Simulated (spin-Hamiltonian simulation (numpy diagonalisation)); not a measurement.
# Angular dependence of the EPR lines of a phosphorus-centred radical

Each point is a computed resonance of a phosphorus-centred radical at 9.4 GHz for one direction of the field in the zy plane. Spin S = 1/2; g = 2.0094; A⊥(³¹P) = 1762 MHz and A∥(³¹P) = 2390 MHz.

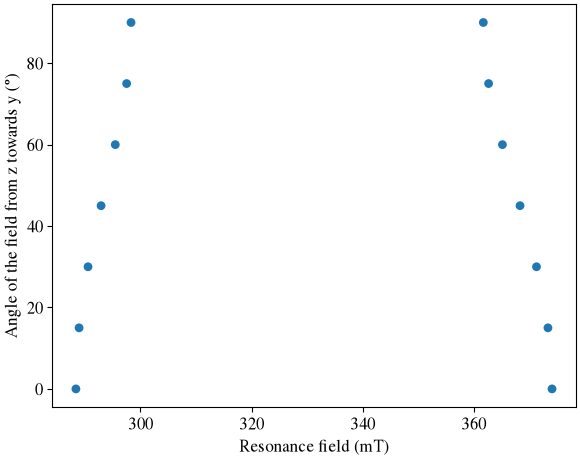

The ³¹P nucleus, with spin 1/2, splits the resonance into two. With the field along z the lines run from 288.4 to 374.1 mT, so |A| = g μ_B ΔB/h = 2410 MHz for a mean step of 85.74 mT. With the field along y the lines run from 298.3 to 361.7 mT, so |A| = g μ_B ΔB/h = 1780 MHz for a mean step of 63.44 mT.
